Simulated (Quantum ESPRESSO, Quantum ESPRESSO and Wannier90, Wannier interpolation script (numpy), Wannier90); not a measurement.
## 1T MoClI monolayer: anomalous Hall and Nernst conductivities from Wannier functions

Wanted: a Wannier model of 1T MoClI monolayer with spin–orbit coupling, checked against the run, and its Hall response.

Main program and level: Quantum ESPRESSO and Wannier90; PBE with U = 1 eV on Mo, plane waves, spinors with spin–orbit coupling; Wannier interpolation.

### Step 1. Set-up

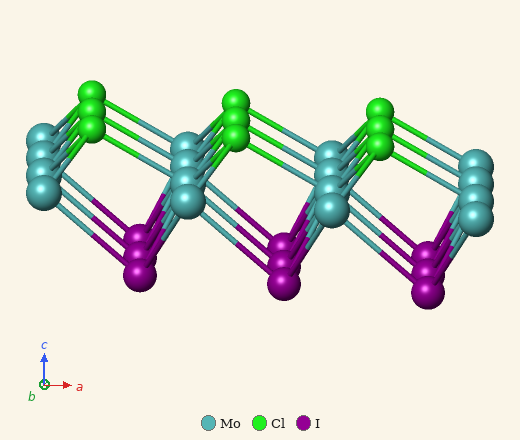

The cell as given, nearly edge on (molybdenum teal, chlorine green, iodine purple). 3×3×1 cells are drawn. Some periodic images of atoms are drawn too.

The cell holds 3 atoms: 1 Mo, 1 Cl and 1 I. Its edges and angles: a = 3.766 Å, b = 3.766 Å, c = 16.130 Å, α = 90.0°, β = 90.0°, γ = 120.0°. own sheet built from covalent radii, 13 A of vacuum; start for a relaxation. Vacuum lies along c.

 

### Step 2. Coarse relaxation

The built sheet is only a guess, so atoms and in-plane cell are relaxed first, cheaply: no spin–orbit coupling and a coarse mesh. The height of the cell is held.

relax.in

```
&control
  calculation = 'vc-relax', prefix = 'w', outdir = './tmp', pseudo_dir = './pseudo', forc_conv_thr = 2e-03, etot_conv_thr = 1e-5, nstep = 45
/
&system
  ibrav = 0, nat = 3, ntyp = 3
  ecutwfc = 72
  occupations = 'smearing', smearing = 'fd', degauss = 0.003675
  nspin = 2
  starting_magnetization(1) = 0.214
/
&electrons
  conv_thr = 1e-09, mixing_beta = 0.4, electron_maxstep = 100
/
&ions
/
&cell
  cell_dofree = '2Dxy', press_conv_thr = 2.0
/
CELL_PARAMETERS angstrom
 3.7661400000 0.0000000000 0.0000000000
 -1.8830700000 3.2615730000 0.0000000000
 0.0000000000 0.0000000000 16.1300000000
ATOMIC_SPECIES
 Mo 1.0 Mo.upf
 Cl 1.0 Cl.upf
 I 1.0 I.upf
ATOMIC_POSITIONS crystal
 Mo 0.0000000000 0.0000000000 0.5128934000
 Cl 0.3333333300 0.6666666700 0.5904789800
 I 0.6666666700 0.3333333300 0.3966276200
K_POINTS automatic
 5 5 1 0 0 0
HUBBARD ortho-atomic
 U Mo-4d 1.0
```

Launch:

```bash
> OMP_NUM_THREADS=1 mpirun -n 4 pw.x -nk 4 -in relax.in > relax.out
```

The program printed:

```text
[excerpt: banner, timings and solver notes left out]
Program PWSCF v.7.5 starts
     bravais-lattice index     =            0
     lattice parameter (alat)  =       7.1170  a.u.
     unit-cell volume          =    1337.0712 (a.u.)^3
     number of atoms/cell      =            3
     number of atomic types    =            3
     number of electrons       =        28.00
     number of Kohn-Sham states=           18
[...]
Called by h_psi:
                                        0.00s GPU  (    1187 calls)
     General routines
     Parallel routines
     Hubbard U routines
=------------------------------------------------------------------------------=
   JOB DONE.
=------------------------------------------------------------------------------=
=------------------------------------------------------------------------------=
   JOB DONE.
=------------------------------------------------------------------------------=
[key lines of the parts left out:]
!    total energy              =    -199.16712133 Ry
total magnetization       =     2.00 Bohr mag/cell
the Fermi energy is     1.3715 ev
convergence has been achieved in  18 iterations
```

Run time: 2.8 min. Hardware: 4 MPI ranks of Arm Neoverse V1, shared host; 11 min of CPU time.

Over 6 geometries the lattice constant goes from 3.766 to 3.765 Å and the thickness between the outer atoms from 3.13 to 3.11 Å; the total force ends at 0.029 eV/Å.

### Step 3. Relaxation

A finer mesh and a tighter force limit carry the relaxation on; a new start also renews the basis for the changed cell.

relax.in

```
&control
  calculation = 'vc-relax', prefix = 'w', outdir = './tmp', pseudo_dir = './pseudo', forc_conv_thr = 4e-04, etot_conv_thr = 1e-5, nstep = 45
/
&system
  ibrav = 0, nat = 3, ntyp = 3
  ecutwfc = 72
  occupations = 'smearing', smearing = 'fd', degauss = 0.003675
  nspin = 2
  starting_magnetization(1) = 0.214
/
&electrons
  conv_thr = 1e-09, mixing_beta = 0.4, electron_maxstep = 100
/
&ions
/
&cell
  cell_dofree = '2Dxy', press_conv_thr = 0.5
/
CELL_PARAMETERS angstrom
 3.7653308611 0.0000000000 0.0000000000
 -1.8826654306 3.2608721794 0.0000000000
 0.0000000000 0.0000000000 16.1300000000
ATOMIC_SPECIES
 Mo 1.0 Mo.upf
 Cl 1.0 Cl.upf
 I 1.0 I.upf
ATOMIC_POSITIONS crystal
 Mo -0.0000000000 -0.0000000000 0.5081962264
 Cl 0.3333333333 0.6666666667 0.5921512855
 I 0.6666666667 0.3333333333 0.3996524880
K_POINTS automatic
 7 7 1 0 0 0
HUBBARD ortho-atomic
 U Mo-4d 1.0
```

The program printed:

```text
[excerpt: banner, timings and solver notes left out]
[banner, memory and clock lines left out]
     bravais-lattice index     =            0
     lattice parameter (alat)  =       7.1154  a.u.
     unit-cell volume          =    1336.4967 (a.u.)^3
     number of atoms/cell      =            3
     number of atomic types    =            3
     number of electrons       =        28.00
[...]
total   stress  (Ry/bohr**3)                   (kbar)     P=       -0.10
   0.00000095   0.00000000  -0.00000000            0.14        0.00       -0.00
   0.00000000   0.00000095   0.00000000            0.00        0.14        0.00
  -0.00000000   0.00000000  -0.00000391           -0.00        0.00       -0.58
     XML data file, charge density, pseudopotentials, collected wavefunctions
                                        0.00s GPU  (    2499 calls)
     Hubbard U routines
     Hubbard U routines
[key lines of the parts left out:]
!    total energy              =    -199.16831074 Ry
total magnetization       =     2.00 Bohr mag/cell
the Fermi energy is     1.2551 ev
convergence has been achieved in  18 iterations
```

The job ended after 6 min (4 MPI ranks; 24 min of CPU time).

Over 13 geometries the lattice constant goes from 3.765 to 3.811 Å and the thickness between the outer atoms from 3.11 to 3.05 Å; the total force ends at 0.0085 eV/Å.

### Step 4. Self-consistent run

Without spin–orbit coupling the anomalous Hall conductivity of a collinear magnet vanishes, so the run uses two-component states. It also sets the energy scale for the windows of the Wannier step. With the coupling on, the direction of the moments lowers the symmetry and decides which components may be finite.

Starting order: parallel moments, majority spin along (0.00, 0.00, 1.00).

scf.in

```
&control
  calculation = 'scf', prefix = 'w', outdir = './tmp', pseudo_dir = './pseudo'
/
&system
  ibrav = 0, nat = 3, ntyp = 3
  ecutwfc = 68
  occupations = 'smearing', smearing = 'fd', degauss = 0.003675
  nbnd = 39
  noncolin = .true., lspinorb = .true.
  starting_magnetization(1) = 0.214, angle1(1) = 0.0000, angle2(1) = 0.0000
/
&electrons
  conv_thr = 1e-09, mixing_beta = 0.4, mixing_mode = 'plain', electron_maxstep = 100
/
CELL_PARAMETERS angstrom
 3.81071414 0.00000000 0.00000000
 -1.90535707 3.30017525 0.00000000
 0.00000000 0.00000000 16.13000000
ATOMIC_SPECIES
 Mo 1.0 Mo.upf
 Cl 1.0 Cl.upf
 I 1.0 I.upf
ATOMIC_POSITIONS crystal
 Mo -0.00000000 -0.00000000 0.50721366
 Cl 0.33333333 0.66666667 0.59088819
 I 0.66666667 0.33333333 0.40189815
K_POINTS automatic
 6 6 1 0 0 0
HUBBARD ortho-atomic
 U Mo-4d 1.0
```

Launch:

```bash
> OMP_NUM_THREADS=1 mpirun -n 4 pw.x -nk 4 -in scf.in > scf.out
```

The program printed:

```text
[excerpt: banner, timings and solver notes left out]
[banner, memory and clock lines left out]
     bravais-lattice index     =            0
     lattice parameter (alat)  =       7.2012  a.u.
     unit-cell volume          =    1368.9083 (a.u.)^3
     number of atoms/cell      =            3
     number of atomic types    =            3
     number of electrons       =        28.00
     number of Kohn-Sham states=           39
     kinetic-energy cutoff     =      68.0000  Ry
     charge density cutoff     =     272.0000  Ry
     scf convergence threshold =      1.0E-09
     mixing beta               =       0.4000
     number of iterations used =            8  plain     mixing
     Exchange-correlation= PBE
                           (   1   4   3   4   0   0   0)
     Noncollinear calculation with spin-orbit
     Hubbard projectors: ortho-atomic
     Hubbard parameters of DFT+U (Dudarev formulation) in eV:
     U(Mo-4d) =  1.0000
     Internal variables: lda_plus_u =T, lda_plus_u_kind = 0
     Internal variables: orbital_resolved =F, hub_pot_fix =F, apply_U = F
     celldm(1)=   7.201206  celldm(2)=   0.000000  celldm(3)=   0.000000
     celldm(4)=   0.000000  celldm(5)=   0.000000  celldm(6)=   0.000000
     crystal axes: (cart. coord. in units of alat)
               a(1) = (   1.000000   0.000000   0.000000 )
               a(2) = (  -0.500000   0.866025   0.000000 )
               a(3) = (   0.000000   0.000000   4.232802 )
     reciprocal axes: (cart. coord. in units 2 pi/alat)
               b(1) = (  1.000000  0.577350 -0.000000 )
               b(2) = (  0.000000  1.154701  0.000000 )
               b(3) = (  0.000000 -0.000000  0.236250 )
     PseudoPot. # 1 for Mo read from file:
     ./pseudo/Mo.upf
     Pseudo is Norm-conserving + core correction, Zval = 14.0
     Generated using ONCVPSP code by D. R. Hamann
     PseudoPot. # 2 for Cl read from file:
     ./pseudo/Cl.upf
     Pseudo is Norm-conserving + core correction, Zval =  7.0
     Generated using ONCVPSP code by D. R. Hamann
     PseudoPot. # 3 for I  read from file:
     ./pseudo/I.upf
     Pseudo is Norm-conserving + core correction, Zval =  7.0
     Generated using ONCVPSP code by D. R. Hamann
     atomic species   valence    mass     pseudopotential
     Mo               14.00     1.00000     Mo( 1.00)
     Cl                7.00     1.00000     Cl( 1.00)
[... cut ...]
          k = 0.3333 0.5774 0.0000 ( 12966 PWs)   bands (ev):
   -60.6642 -59.4943 -36.2704 -35.8532 -34.1052 -33.4675 -33.1639 -32.7824
   -15.6983 -15.6730 -12.9440 -12.9148  -5.1977  -5.1295  -5.1005  -5.0566
    -4.9403  -4.5821  -4.1139  -4.0793  -3.8052  -3.7468  -3.4188  -3.2529
    -0.4746  -0.1013   0.1194   1.5856   1.8313   1.9269   2.0434   2.7094
     2.8702   3.5032   5.3341   5.6850   6.3336   6.5784   6.9527
          k =-0.1667 0.2887 0.0000 ( 12985 PWs)   bands (ev):
   -60.6658 -59.4958 -36.2592 -35.8504 -34.0837 -33.4587 -33.1662 -32.7625
   -15.8418 -15.7985 -13.3554 -13.3368  -5.1782  -4.9946  -4.9053  -4.6474
    -4.4480  -4.3364  -4.1744  -3.8552  -3.2419  -2.9855  -2.6373  -2.5007
    -0.7378  -0.1751   0.1367   1.1744   1.3048   2.0019   2.1865   2.2921
     2.5772   2.9119   4.9891   5.1184   5.5804   5.7583   6.0165
          k =-0.1667 0.4811 0.0000 ( 12927 PWs)   bands (ev):
   -60.6647 -59.4945 -36.2681 -35.8522 -34.0984 -33.4649 -33.1645 -32.7787
   -15.7404 -15.6951 -13.0469 -13.0355  -5.6275  -5.3745  -4.9908  -4.8870
    -4.4489  -4.3527  -4.2243  -3.9214  -3.6597  -3.4279  -3.1711  -2.9312
    -0.7587  -0.0707   0.2029   1.0019   1.8916   2.0715   2.3534   2.6560
     2.8494   3.4869   4.9332   5.2974   5.9738   6.2236   6.5368
          k =-0.3333 0.5774 0.0000 ( 12966 PWs)   bands (ev):
   -60.6642 -59.4942 -36.2712 -35.8528 -34.1033 -33.4666 -33.1641 -32.7847
   -15.7098 -15.6602 -12.9328 -12.9269  -5.2763  -5.1204  -4.9946  -4.9171
    -4.9059  -4.8610  -4.1535  -3.9142  -3.9132  -3.6815  -3.4646  -3.2345
    -0.5013  -0.1969   0.2883   1.7838   1.7992   1.8583   2.0014   2.6153
     2.8989   3.4830   5.3044   5.7049   6.2613   6.6360   7.0128
     the Fermi energy is     1.2610 ev
!    total energy              =    -199.17314801 Ry
     estimated scf accuracy    <          7.5E-10 Ry
     smearing contrib. (-TS)   =      -0.00064406 Ry
     internal energy E=F+TS    =    -199.17250395 Ry
     The total energy is F=E-TS. E is the sum of the following terms:
     one-electron contribution =    -666.90910325 Ry
     hartree contribution      =     335.45415413 Ry
     xc contribution           =     -37.59253656 Ry
     ewald contribution        =     169.81779482 Ry
     Hubbard energy            =       0.05718690 Ry
     total magnetization       =    -0.00    -0.00     2.00 Bohr mag/cell
     absolute magnetization    =     2.07 Bohr mag/cell
     convergence has been achieved in  17 iterations
     XML data file, charge density, pseudopotentials, collected wavefunctions
                                        0.00s GPU  (     266 calls)
     Hubbard U routines
Note: The following floating-point exceptions are signalling: IEEE_UNDERFLOW_FLAG
Note: The following floating-point exceptions are signalling: IEEE_UNDERFLOW_FLAG
Note: The following floating-point exceptions are signalling: IEEE_UNDERFLOW_FLAG
Note: The following floating-point exceptions are signalling: IEEE_UNDERFLOW_FLAG
Note: The following floating-point exceptions are signalling: IEEE_UNDERFLOW_FLAG
Note: The following floating-point exceptions are signalling: IEEE_UNDERFLOW_FLAG
Note: The following floating-point exceptions are signalling: IEEE_UNDERFLOW_FLAG
```

It took 2 min on 4 MPI ranks.

This step gave:

* Fermi energy: 1.261 eV
* magnetization: 0, 0, 2 μB
* absolute magnetization: 2.07 μB

Spin moment in the sphere by atom:

```tsv
atom	x (μB)	y (μB)	z (μB)	size
Mo1	0.00	0.00	1.51	1.51
Cl2	0.00	0.00	0.02	0.02
I3	0.00	0.00	0.00	0.00
```

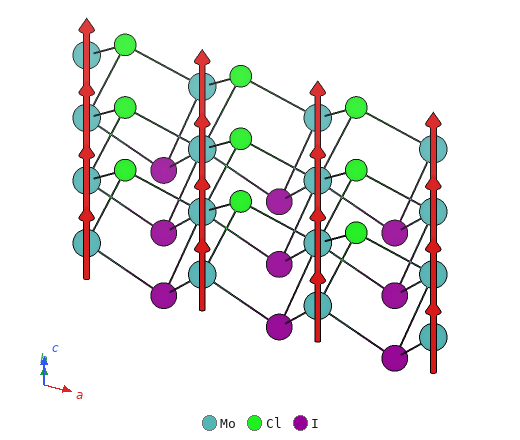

Spin moment in the sphere as arrows, the longest 1.51 μB. 3×3×1 cells are drawn. Some periodic images of atoms are drawn too.

The run ends ferromagnetic, in the typed pattern.

### Step 5. States along a path

A path that lies mostly off the mesh serves as the test of the interpolation.

bands.in

```
&control
  calculation = 'bands', prefix = 'w', outdir = './tmp', pseudo_dir = './pseudo', verbosity = 'low'
/
&system
  ibrav = 0, nat = 3, ntyp = 3
  ecutwfc = 68
  occupations = 'smearing', smearing = 'fd', degauss = 0.003675
  nbnd = 39
  noncolin = .true., lspinorb = .true.
  starting_magnetization(1) = 0.214, angle1(1) = 0.0000, angle2(1) = 0.0000
/
&electrons
  conv_thr = 1e-09, mixing_beta = 0.4, mixing_mode = 'plain', electron_maxstep = 100, diago_full_acc = .true.
/
CELL_PARAMETERS angstrom
 3.81071414 0.00000000 0.00000000
 -1.90535707 3.30017525 0.00000000
 0.00000000 0.00000000 16.13000000
ATOMIC_SPECIES
 Mo 1.0 Mo.upf
 Cl 1.0 Cl.upf
 I 1.0 I.upf
ATOMIC_POSITIONS crystal
 Mo -0.00000000 -0.00000000 0.50721366
 Cl 0.33333333 0.66666667 0.59088819
 I 0.66666667 0.33333333 0.40189815
K_POINTS crystal_b
4
 0.00000000 0.00000000 0.00000000 10
 0.50000000 0.00000000 0.00000000 10
 0.33333333 0.33333333 0.00000000 10
 0.00000000 0.00000000 0.00000000 10
HUBBARD ortho-atomic
 U Mo-4d 1.0
```

Launch:

```bash
> OMP_NUM_THREADS=1 mpirun -n 4 pw.x -nk 4 -in bands.in > bands.out
```

The program printed:

```text
[excerpt: banner, timings and solver notes left out]
[banner, memory and clock lines left out]
     bravais-lattice index     =            0
     lattice parameter (alat)  =       7.2012  a.u.
     unit-cell volume          =    1368.9083 (a.u.)^3
     number of atoms/cell      =            3
     number of atomic types    =            3
     number of electrons       =        28.00
     number of Kohn-Sham states=           39
     kinetic-energy cutoff     =      68.0000  Ry
     charge density cutoff     =     272.0000  Ry
     Exchange-correlation= PBE
[...]
2.9631   3.1321   3.4005   3.6315   4.5362   4.6440   4.9717
          k = 0.0000 0.0000 0.0000 ( 12897 PWs)   bands (ev):
   -60.6679 -59.4977 -36.2441 -35.8470 -34.0584 -33.4477 -33.1688 -32.7353
   -16.0274 -15.9838 -13.7546 -13.7359  -5.6104  -5.2103  -4.4848  -4.4204
    -4.2087  -4.1138  -3.1627  -3.1201  -1.9813  -1.9058  -1.5426  -1.3661
    -0.8218  -0.7787  -0.4591   0.8291   0.9188   1.5063   2.3234   2.5491
     3.0509   3.1969   3.2992   3.5324   4.4378   4.5367   4.9121
     XML data file, pseudopotentials, collected wavefunctions
                                        0.00s GPU  (     562 calls)
     Hubbard U routines
     Hubbard U routines
```

Run time: 3 min. Hardware: 4 MPI ranks; 12 min of CPU time.

### Step 6. States on the Wannier mesh

This interface needs every point of a uniform mesh, without symmetry, and many empty states for the outer window.

nscf.in

```
&control
  calculation = 'nscf', prefix = 'w', outdir = './tmp', pseudo_dir = './pseudo', verbosity = 'low'
/
&system
  ibrav = 0, nat = 3, ntyp = 3
  ecutwfc = 68
  occupations = 'smearing', smearing = 'fd', degauss = 0.003675
  nbnd = 102
  noncolin = .true., lspinorb = .true.
  starting_magnetization(1) = 0.214, angle1(1) = 0.0000, angle2(1) = 0.0000
  nosym = .true., noinv = .true.
/
&electrons
  conv_thr = 1e-09, mixing_beta = 0.4, mixing_mode = 'plain', electron_maxstep = 100, diago_full_acc = .true.
/
CELL_PARAMETERS angstrom
 3.81071414 0.00000000 0.00000000
 -1.90535707 3.30017525 0.00000000
 0.00000000 0.00000000 16.13000000
ATOMIC_SPECIES
 Mo 1.0 Mo.upf
 Cl 1.0 Cl.upf
 I 1.0 I.upf
ATOMIC_POSITIONS crystal
 Mo -0.00000000 -0.00000000 0.50721366
 Cl 0.33333333 0.66666667 0.59088819
 I 0.66666667 0.33333333 0.40189815
K_POINTS crystal
16
 0.0000000000 0.0000000000 0.0000000000 0.06250000
 0.0000000000 0.2500000000 0.0000000000 0.06250000
 0.0000000000 0.5000000000 0.0000000000 0.06250000
 ... (the rest of the uniform mesh)
HUBBARD ortho-atomic
 U Mo-4d 1.0
```

Launch:

```bash
> OMP_NUM_THREADS=1 mpirun -n 4 pw.x -nk 4 -in nscf.in > nscf.out
```

The program printed:

```text
[excerpt: banner, timings and solver notes left out]
[banner, memory and clock lines left out]
     bravais-lattice index     =            0
     lattice parameter (alat)  =       7.2012  a.u.
     unit-cell volume          =    1368.9083 (a.u.)^3
     number of atoms/cell      =            3
     number of atomic types    =            3
     number of electrons       =        28.00
     number of Kohn-Sham states=          102
     kinetic-energy cutoff     =      68.0000  Ry
     charge density cutoff     =     272.0000  Ry
[...]
11.6373  11.6933  11.8596  11.9329  12.2773  12.3418  12.5061  12.6638
    13.7569  13.8358  13.9788  14.0534  14.1665  14.3312  14.6501  14.7633
    15.0560  15.1547  15.4095  15.5102  15.5589  15.6238  15.7520  15.8327
    16.4414  16.5778  16.7515  16.8829  17.2838  17.4304  17.8683  18.0009
    18.0269  18.1042  18.4474  18.6107  18.9174  19.0000
     the Fermi energy is     1.4127 ev
     (compare with:     1.2610 eV, computed in scf)
     XML data file, pseudopotentials, collected wavefunctions
                                        0.00s GPU  (     279 calls)
     Hubbard U routines
     Hubbard U routines
```

It took 5.4 min on 4 MPI ranks; 21 min of CPU time.

### Step 7. The interface to Wannier90

Overlaps between neighbouring points give spreads and the position operator; the spin matrices serve the spin current.

pw2wan.in

```
&inputpp
  outdir = './tmp', prefix = 'w', seedname = 'w'
  write_mmn = .true., write_amn = .true., write_spn = .true., spn_formatted = .true.
/
```

Launch:

```bash
> OMP_NUM_THREADS=1 mpirun -n 4 pw2wannier90.x -in pw2wan.in > pw2wannier90.out
```

The program printed:

```text
[excerpt: banner, timings and solver notes left out]
[banner, memory and clock lines left out]
     Reading nscf_save data
     ./tmp/w.save/
     IMPORTANT: XC functional enforced from input :
     Exchange-correlation= PBE
                           (   1   4   3   4   0   0   0)
     Any further DFT definition will be discarded
     Please, verify this is what you really want
     Reading collected, re-writing distributed wavefunctions
      Spin CASE ( non-collinear )
  Wannier mode is: standalone
  -----------------
  *** Reading nnkp
  -----------------
[...]
0.000000    0.000000    2.146920  2  1  1    1.000000
[... cut ...]
  *** Compute  A projections
  Number of local k points =       16
  AMN calculated
  ---------------
  *** Compute  M
  ---------------
  Number of local k points =       16
  MMN calculated
  ------------------
  *** Compute  Spin
  ------------------
  Number of local k points =       16
  SPIN calculated
  *** Orbital terms are not computed
  *** SHC terms are not computed
  ----------------
  *** Write bands
  ----------------
  *** Plot info is not printed
  *** Parity info is not printed
  ------------
  *** Stop pp
  ------------
     Internal routines:
     Internal routines:
```

Run time: 39 s. Hardware: 4 MPI ranks.

(Continued in part 2 of 3.)

[Logs and program files are shortened in this print: banners, set-up blocks, solver, clock and traceback lines can be left out without a mark of their own.]

[Logs are printed without paths, hosts, clocks, repeated set-up lines and the standing remarks that a program may print on its own settings, such as how far it seeks lower states.]

[Hosts, paths, dates, database ids (printed as entryN), source tags and the programs' standing remarks are cut or masked in the printed files.]

[Where a cell is said to come from a database of computed structures, the database is the Materials Project.]

[Lattice constants of own cells that a recipe calls measured were typed without a cited source.]
